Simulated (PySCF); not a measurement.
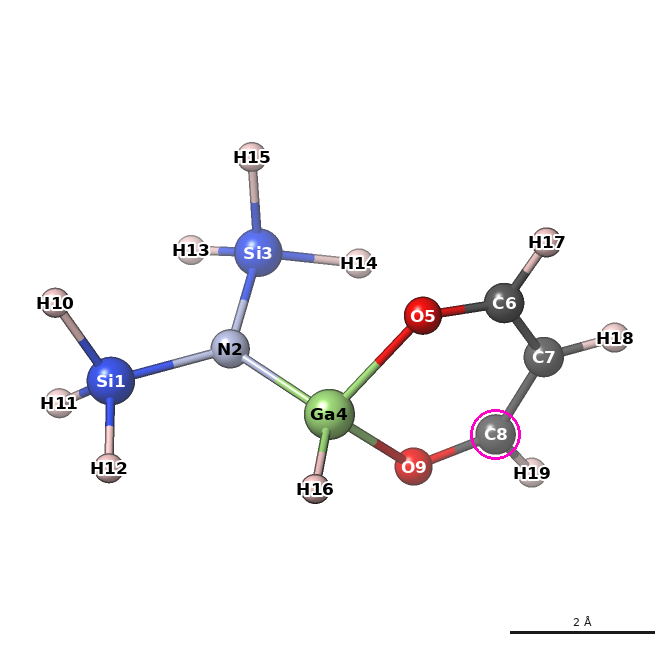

Orthographic view. Depth is shown by fading: the farther an atom, the more it takes the colour of the background. Computed geometry: PBE0-D3(BJ)/def2-SVP optimisation. No frequency run is at hand to confirm it as a minimum.

**Which atoms are bonded to the circled atom?**

The circled atom is C8; it is bonded to C7, O9, H19.

**Of Ga4 and O9, which is nearer the viewer?**

Ga4; the bond to O9 points away from the viewer, so it looks shorter than its 1.95 Å.

**Which atom is nearest the viewer?**

H16, 2.1 Å in front of the mean position.

**What is the shortest path along bonds from the circled atom to N2?**

C8–O9–Ga4–N2, 3 bonds; through space the two are 3.97 Å apart.

Timing: the PBE0-D3(BJ)/def2-SVP geometry optimisation behind this (19 atoms in its input) needed 5.5 min of wall time on one thread of Arm Neoverse V1, with a peak memory of 1.1 GiB. The host was shared, so the time is rough.
